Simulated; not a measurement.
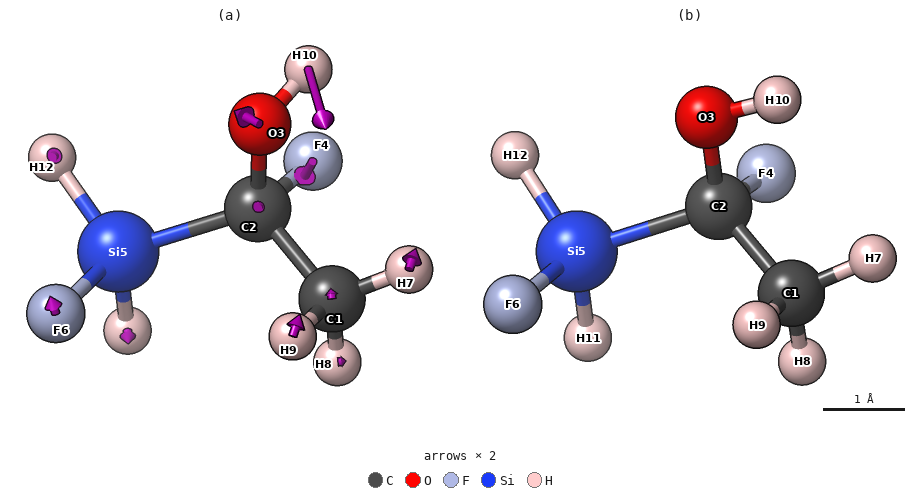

The structure of C₂H₆F₂OSi (coarse preliminary run) before (left) and after (right) a relaxation, at one scale. The purple arrows give the displacements, 2 times their true length.

The picture is a ball-and-stick view, seen at a tilt.

The start comes from a force field.

Theory: RKS PBE-D4/def2-SVP. Settings: force threshold 0.03 eV/Å; at most 200 steps.

Summarise the run.

Answer. After 10 accepted moves (11 points after the start) the energy has fallen by 53.4 kJ/mol. The largest force component goes from 3.4 to 0.014 eV/Å. The line search rejected the trial step at point 7 of the run, counted from 0. The atom that moves furthest after the best rigid fit is H10 (0.71 Å). By element the largest moves are H 0.71 Å, F 0.30 Å, O 0.26 Å, C 0.07 Å, Si 0.02 Å. Near-neighbour distances that change, for instance: C1–H9 1.173 → 1.108 Å, C1–H7 1.055 → 1.112 Å, C2–F4 1.389 → 1.432 Å, C1–C2 1.543 → 1.518 Å. Among the angles between lasting bonds that change: O3–C2–F4 100.9° → 109.6°, O3–C2–Si5 116.0° → 107.6°, F4–C2–Si5 108.7° → 102.1°. Among other motions, groups turn about C2–O3 by about 65°.

Time and hardware: the run behind this (12 atoms in its input) took 18 s of wall time on 4 threads of Arm Neoverse V2. The command was `dft run in.yaml --threads 4 --pin off --events-out ev --progress --plain --max-ram 10444MiB`. The host was shared, and the program was a development build.
